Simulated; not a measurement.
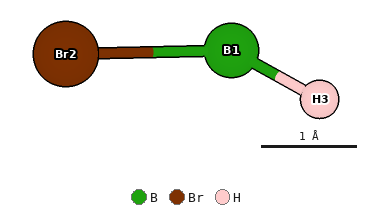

The structure (ball-and-stick view, seen at an oblique angle; atoms are numbered from 1 in the order of the input). Bond lengths as drawn: B–Br 1.87 Å and B–H 1.19 Å.

Run report: BHBr, single-point calculation

BHBr, multiplicity 2, computed with r2SCAN/def2-TZVPPD, UKS.

The geometry comes from this level: PBE0-D4/def2-TZVP.

The input
```yaml
crystal:
  periodic: [false, false, false]
  atoms:
    - {symbol: B, position_ang: [-0.094500, -0.523000, -0.115700]}
    - {symbol: Br, position_ang: [1.181000, 0.563200, 0.709800]}
    - {symbol: H, position_ang: [-1.097400, -0.105000, -0.607300]}
basis:
  gaussian:
    orbitals: def2-TZVPPD.json
magnetization:
  spin_polarized: true
  initial_magnetization: 1
hamiltonian:
  xc: r2scan
accuracy: high
output: {orbitals: {seedname: orbitals}}
```

Run on 1 thread of Arm Neoverse V1, 112 GiB of memory available, shared host.

Run as:
```bash
dft run in.yaml --threads 1 --pin off --max-ram 2610MiB --events-out events.jsonl --progress --plain --runs-dir runs
```

Output
```
Functional definition: r2SCAN
  name "r2SCAN"
  parameter k0 = 0.174
  parameter k1 = 0.065
  parameter a1 = 4.9479
  exchange = r2scan_x(k0 = k0, k1 = k1, a1 = a1)
  correlation = r2scan_c
1543 factors; integrals over basis functions are off by at most 4.2e-9 eV
mean field evaluation 1: about -70734.7139 eV, gradient 1.7e1 eV
mean field evaluation 2: about -70732.8018 eV, gradient 2.4e1 eV
mean field evaluation 4: about -70736.5798 eV, gradient 8.5e-1 eV
mean field evaluation 8: about -70736.5815 eV, gradient 1.8e-2 eV
mean field evaluation 16: about -70736.5815 eV, gradient 9.4e-6 eV
mean field -70736.58145454 eV, -2599.5214214773 hartree, gradient 5.1e-8 eV, S^2 0.754497; 0 other end points of the search recorded, 0 dependent functions left out
reference -70736.58146007 eV, -2599.5214216807 hartree; 21, 20 occupied and 90, 91 virtual orbitals, 1543 factors
Total energy: -70736.58146007 eV, -2599.5214216807 hartree
```

Summary

| quantity | value |
| --- | --- |
| outcome | converged |
| total energy | −2599.521422 hartree |
| basis functions | 111 |
| ⟨S²⟩ | 0.754 |
| SCF solution under orbital rotations | stable |
| HOMO (either spin) | −5.30 eV |
| LUMO (either spin) | −3.00 eV |
| wall time | 25 s |
| peak memory | 0.35 GiB |
